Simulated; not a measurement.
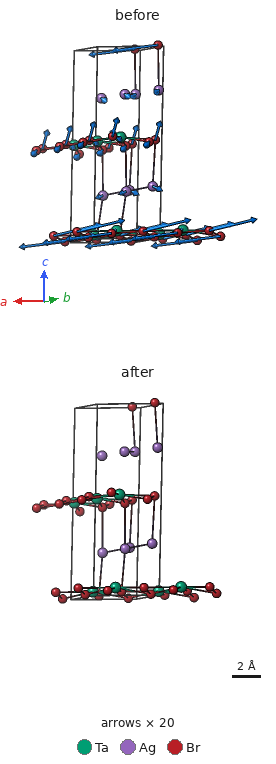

The structure of solid TaAg$_{2}$Br$_{2}$ (a generated structure, set up in P1) (coarse preliminary run) before (top) and after (bottom) a relaxation, at one scale. The blue arrows give the displacements (the part carried along by the change of the cell is left out), magnified 20 times.

Style: ball-and-stick. Shown: the cell of the calculation, repeated 1 × 2 × 1 with one cell outlined, from a free direction.

Method: DFT PBE, scalar-relativistic, plane waves, PAW.

The input:
```yaml
crystal:
  lattice:
    - [4.9330544811, 0.0149563028, -0.0481881601]
    - [-2.4535747024, 4.2183206942, 0.0557707609]
    - [-0.1368901636, 0.103906074, 14.1346212331]
  atoms:
    - { symbol: Ta, position: [0.0013602588, -0.0142771557, 0.0204143988], spin: 1.89 }
    - { symbol: Ta, position: [-0.0220217121, 0.0067357662, 0.5073712358], spin: 1.89 }
    - { symbol: Ag, position: [0.3665280097, 0.6897220075, 0.2562787578] }
    - { symbol: Ag, position: [0.3033352805, 0.6926980248, 0.7570726146] }
    - { symbol: Ag, position: [0.6486465474, 0.3585115574, 0.237064087] }
    - { symbol: Ag, position: [0.6772405153, 0.2974415921, 0.7455782186] }
    - { symbol: Br, position: [0.3241765482, 0.6830682775, -0.0076912928] }
    - { symbol: Br, position: [0.3284776565, 0.6582106564, 0.4990756658] }
    - { symbol: Br, position: [0.648487178, 0.298293917, 0.4754892455] }
    - { symbol: Br, position: [0.7237697177, 0.3295953569, 1.0093470689] }
basis:
  ecutwfc: 420
kpoints:
  mp_grid: { grid: [6, 6, 2] }
hamiltonian:
  xc: pbe
scf:
  occupations: { method: gaussian, width: 0.2 }
  lower_state_search: "off"
output:
  forces: true
  stress: true
  eigenvalues: true
  populations: true
magnetization:
  spin_polarized: true
relax:
  adjacent_minimum: "off"
  f_tol: 0.025
  max_steps: 60
  cell: { stress_tol: 0.25 }
```

Run as
```bash
dft run input.yaml --threads 1 --pin off --max-ram 2560MiB --backend cpu --events-out ev --progress --plain --runs-dir out
```

What changed between the two?

Answer. The run was cut off at its time limit before the relaxation converged, so the last structure is only a point on the way. The atom that moves furthest relative to the cell is Br10 (0.19 Å roughly along [−3 1 0]). By element the largest moves are Br 0.19 Å, Ag 0.05 Å, Ta 0.03 Å. The volume changes by −0.2 %, with a 4.933 → 4.897 Å (−0.7 %), b 4.880 → 4.862 Å (−0.4 %), c 14.136 → 14.108 Å (−0.2 %), β 91.1° → 91.3°, γ 120.0° → 118.9°. Among the contacts that change: Br7–Br10 3.207 → 2.816 Å, Br7–Br10 (another image) 2.589 → 2.876 Å, Br8–Br9 2.721 → 2.910 Å, Ta1–Br10 3.093 → 2.940 Å. Bond angles that change, for instance: Ta1–Br10–Br7 167.0° → 176.3°, Ta1–Br10–Ta1 112.9° → 120.6°, Br10–Ta1–Br10 112.9° → 120.6°. The space group stays P1 (No. 1). Over 1 geometry step the energy falls by 79.0 meV per atom. The largest force component goes from 2.9 to 0.72 eV/Å. Pressure: 1.09 GPa at the start and −0.08 GPa at the end. Cost: 5.4 min on 1 thread of AMD EPYC 9R14 (Zen 4) (shared host), peak memory 1.4 GiB.

Limits of the set-up: layers or molecules are held without a dispersion correction, so their spacing is unreliable.
